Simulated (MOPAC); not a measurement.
# C4H6O2 (SMILES O=CCC1CO1): PM6-ORG

What is the vertical ionisation energy of C4H6O2 at PM6-ORG? 

Program for the calculation: MOPAC 23.2.5.

5 further runs of the same task are left out: 5 set aside as unsound or not needed.

**1. The structure to begin with**

C4H6O2 has 12 atoms, charge 0, and is taken as a singlet. SMILES: `O=CCC1CO1`. The shape was relaxed beforehand at PM6-ORG. This is one conformer, not always the lowest.

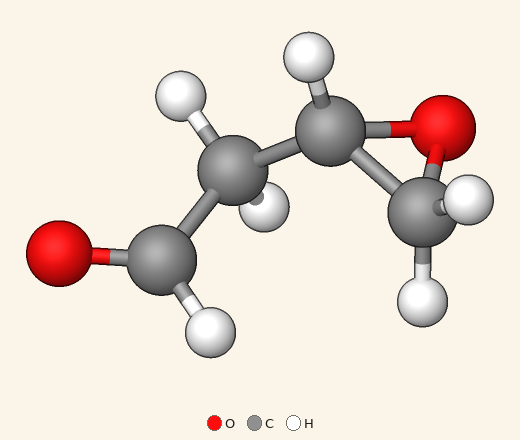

Viewed from a chosen angle; oxygen red, carbon grey, hydrogen white.

**2. Vibrational wavenumbers at PM6-ORG**

run.mop reads:

```
pm6-org force thermo threads=1 aux(precision=6)
frequencies of C4H6O2

O     -2.321698 +1     0.223852 +1     1.581495 +1
C     -1.534759 +1    -0.092044 +1     0.727217 +1
C     -0.563241 +1     0.892880 +1     0.105664 +1
C      0.852406 +1     0.351896 +1     0.141802 +1
C      1.227773 +1    -0.897758 +1    -0.607801 +1
O      1.610434 +1     0.405826 +1    -1.084302 +1
H     -1.473674 +1    -1.117698 +1     0.326500 +1
H     -0.601430 +1     1.877340 +1     0.606890 +1
H     -0.893962 +1     1.099524 +1    -0.930467 +1
H      1.405657 +1     0.635990 +1     1.050120 +1
H      0.488810 +1    -1.440235 +1    -1.211176 +1
H      2.039360 +1    -1.543687 +1    -0.250961 +1
```

Run with:

```console
mopac run.mop
```

run.out:

```text
MOPAC v23.2.5
PM6-ORG CALCULATION RESULTS
[...]
           Empirical Formula: C4 H6 O2  =    12 atoms
      MOLECULAR POINT GROUP   :   C1
[...]
 DIPOLE           X         Y         Z       TOTAL
 POINT-CHG.     1.018    -1.900     0.786     2.294
 HYBRID         0.325     0.590    -0.316     0.744
 SUM            1.343    -1.309     0.471     1.934
          GRADIENT NORM =   0.14778
[...]
          ZERO POINT ENERGY      56.012 KCAL/MOL
[...]
 FREQUENCY            40.03         C  2 -- C  3         +20.2% (999.0%)      0.2%
[...]
 FREQUENCY            43.46         C  2 -- C  3         +19.9% (999.0%)      0.0%
[...]
 FREQUENCY          2828.85         C  2 -- H  7         +95.8% ( 99.2%)    100.0%
[...]
 FREQUENCY          2876.20         C  3 -- H  8         +51.1% ( 72.1%)     97.8%
[...]
 FREQUENCY          2898.92         C  4 -- H 10         +61.9% ( 79.8%)    100.0%
[...]
 FREQUENCY          2909.87         C  5 -- H 11         +34.6% ( 59.5%)     98.1%
[...]
   TEMP. (K)   PARTITION FUNCTION   H.O.F.    ENTHALPY  HEAT CAPACITY ENTROPY
                                   KCAL/MOL   CAL/MOLE    CAL/K/MOL  CAL/K/MOL
 298.00  VIB.     0.7935D+02                  2288.6292    15.4741    16.3716
         ROT.     0.1399D+06                   888.2803     2.9808    26.5265
         INT.     0.1110D+08                  3176.9095    18.4549    42.8981
         TRA.     0.7722D+27                  1480.4672     4.9680    39.2693
         TOT.                      -45.681    4657.3766    23.4229    82.1674
 200.00  VIB.     0.2200D+02                  1066.5675     9.6891    11.4755
         ROT.     0.7692D+05                   596.1613     2.9808    25.3378
[...]
           FORCE CONSTANT IN CARTESIAN COORDINATES (Millidynes/A)
    ATOM   CHEMICAL       X               Y               Z
   NUMBER   SYMBOL  FORCE CONSTANT  FORCE CONSTANT  FORCE CONSTANT
      1       O       14.079397        0.868342        0.292775
      2       C       15.780462        7.130768        2.831778
      3       C        7.586669        7.519906        7.278676
      4       C        9.748920        5.027377        7.435067
      5       C        5.162942        9.537905        7.226152
      6       O        4.810717        5.386328        1.727400
      7       H        1.959309        3.386389        0.330819
      8       H        1.862249        3.256758        0.532669
      9       H        1.202463        0.537920        3.764212
     10       H        1.294181        1.143354        3.641744
[...]
 * JOB ENDED NORMALLY *
[...]
```

Run time: 0.41 s. Hardware: 1 thread of AMD EPYC 7R43 (Zen 3), shared host.

**3. The doublet cation: a single-point energy at PM6-ORG**

mol.mop reads:

```
PM6-ORG DISP DOUBLET 1SCF CHARGE=1 UHF AUX(PRECISION=9) THREADS=1
C4H6O2, PM6-ORG

O -2.321698 1 0.223852 1 1.581495 1
C -1.534759 1 -0.092044 1 0.727217 1
C -0.563241 1 0.892880 1 0.105664 1
C 0.852406 1 0.351896 1 0.141802 1
C 1.227773 1 -0.897758 1 -0.607801 1
O 1.610434 1 0.405826 1 -1.084302 1
H -1.473674 1 -1.117698 1 0.326500 1
H -0.601430 1 1.877340 1 0.606890 1
H -0.893962 1 1.099524 1 -0.930467 1
H 1.405657 1 0.635990 1 1.050120 1
H 0.488810 1 -1.440235 1 -1.211176 1
H 2.039360 1 -1.543687 1 -0.250961 1
```

Run with:

```console
mopac mol.mop
```

mol.out:

```text
MOPAC v23.2.5
PM6-ORG CALCULATION RESULTS
[...]
           Empirical Formula: C4 H6 O2  =    12 atoms
      MOLECULAR POINT GROUP   :   C1
[...]
     SCF FIELD WAS ACHIEVED
[...]
                              SUM =        194.34134 KCAL/MOL = FINAL HEAT OF FORMATION
          TOTAL ENERGY            =      -1148.46241 EV
          ELECTRONIC ENERGY       =      -4111.01626 EV
          CORE-CORE REPULSION     =       2962.55385 EV
          COSMO AREA              =        122.73 SQUARE ANGSTROMS
          COSMO VOLUME            =        109.88 CUBIC ANGSTROMS
          IONIZATION POTENTIAL    =         15.668632 EV
          ALPHA SOMO LUMO (EV)    =        -15.701 -7.472
          BETA  SOMO LUMO (EV)    =        -15.669 -9.769
          NO. OF ALPHA ELECTRONS  =         17
          NO. OF BETA  ELECTRONS  =         16
          MOLECULAR WEIGHT        =         86.0902         POINT GROUP:  C1
[...]
                             CARTESIAN COORDINATES
   1    O       -2.321698000     0.223852000     1.581495000
   2    C       -1.534759000    -0.092044000     0.727217000
   3    C       -0.563241000     0.892880000     0.105664000
   4    C        0.852406000     0.351896000     0.141802000
   5    C        1.227773000    -0.897758000    -0.607801000
   6    O        1.610434000     0.405826000    -1.084302000
   7    H       -1.473674000    -1.117698000     0.326500000
   8    H       -0.601430000     1.877340000     0.606890000
   9    H       -0.893962000     1.099524000    -0.930467000
  10    H        1.405657000     0.635990000     1.050120000
  11    H        0.488810000    -1.440235000    -1.211176000
  12    H        2.039360000    -1.543687000    -0.250961000
[...]
              NET ATOMIC CHARGES AND DIPOLE CONTRIBUTIONS
  ATOM NO.   TYPE          CHARGE      No. of ELECS.   s-Pop       p-Pop
    1          O           0.105608        5.8944     1.91446     3.97993
    2          C           0.413406        3.5866     1.12011     2.46648
    3          C          -0.140909        4.1409     1.03258     3.10833
    4          C           0.095164        3.9048     1.01813     2.88671
    5          C           0.115236        3.8848     1.01752     2.86725
    6          O          -0.346234        6.3462     1.95294     4.39329
    7          H           0.179143        0.8209     0.82086
    8          H           0.136384        0.8636     0.86362
    9          H           0.158497        0.8415     0.84150
   10          H           0.111768        0.8882     0.88823
   11          H           0.069907        0.9301     0.93009
   12          H           0.102028        0.8980     0.89797
 DIPOLE           X         Y         Z       TOTAL
 POINT-CHG.    -5.285    -2.184     3.044     6.478
 HYBRID        -0.481     0.366    -0.140     0.620
 SUM           -5.766    -1.818     2.904     6.707
[...]
                    (S**2)  =    0.774018
[...]
 * JOB ENDED NORMALLY *
[...]
```

Wall time 0.08 s (1 thread of AMD EPYC 7R43 (Zen 3), shared host).

**4. Results**

Level: PM6-ORG.

```
                                          quantity           value
                 run 2, PM6-ORG: heat of formation  -45.7 kcal/mol
        run 2, PM6-ORG: lowest harmonic wavenumber         40 cm⁻¹
       run 2, PM6-ORG: highest harmonic wavenumber       2910 cm⁻¹
                 run 2, PM6-ORG: zero-point energy    234.4 kJ/mol
                      doublet cation: total energy    -42.20522 Eh
        doublet cation: HOMO energy (over α and β)       -15.67 eV
        doublet cation: LUMO energy (over α and β)        -9.77 eV
                 doublet cation: dispersion energy   -65.16 kJ/mol
                 doublet cation: heat of formation  194.3 kcal/mol
                              doublet cation: ⟨S²⟩           0.774
vertical ionisation energy (to the doublet cation)       10.408 eV
```

What this shows: The vertical ionisation energy comes to 10.41 eV (1004 kJ/mol). All 30 modes (run 2, PM6-ORG) are real, so the shape is a minimum at this level.
